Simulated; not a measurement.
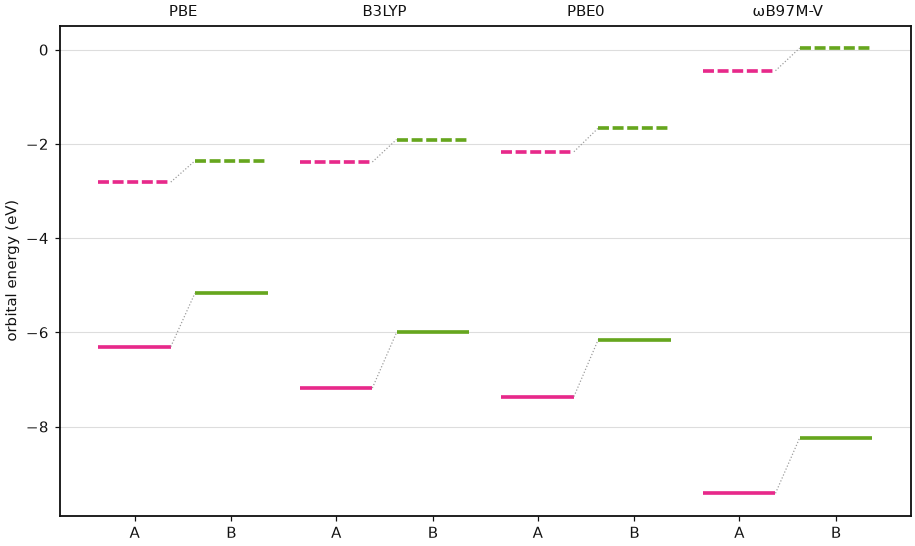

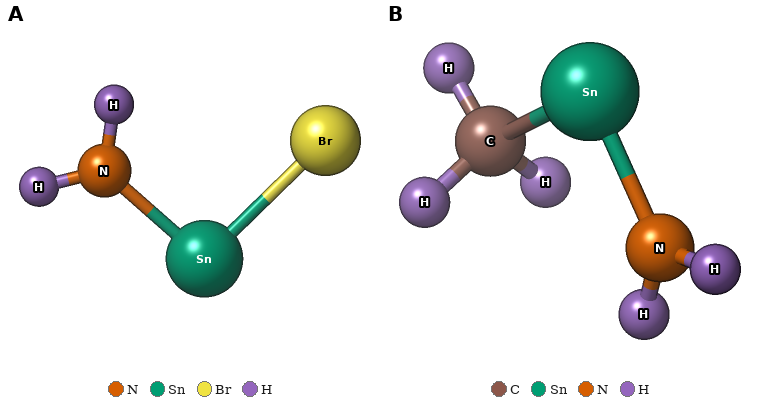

One change: A, SnNH₂Br (SMILES [NH2][Sn][Br]), becomes B, CH₅NSn (SMILES [CH3][Sn][NH2]). Br on Sn is replaced by CH₃. HOMO (solid) and LUMO (dashed) computed in def2-TZVPP at PBE0-D4/def2-TZVP geometries, both minima by their frequencies, gas phase. Empty levels above zero depend strongly on the basis.

**What does the change do to HOMO and LUMO?**

PBE: the HOMO rises by 1.14 eV, the LUMO rises by 0.45 eV, and the separation goes from 3.49 to 2.81 eV. B3LYP: the HOMO rises by 1.18 eV, the LUMO rises by 0.48 eV, and the separation goes from 4.80 to 4.10 eV. PBE0: the HOMO rises by 1.20 eV, the LUMO rises by 0.50 eV, and the separation goes from 5.20 to 4.50 eV. ωB97M-V: the HOMO rises by 1.18 eV, the LUMO rises by 0.48 eV, and the separation goes from 8.97 to 8.28 eV.

**Do the functionals agree on the effect?**

They agree on the direction for both levels; the HOMO shift lies between 1.14 and 1.20 eV and the LUMO shift between 0.45 and 0.50 eV, while the separations themselves differ by up to 5.5 eV between functionals.

Caveats: core potentials past krypton; spin-orbit coupling is left out, and with Sn it can shift these values.
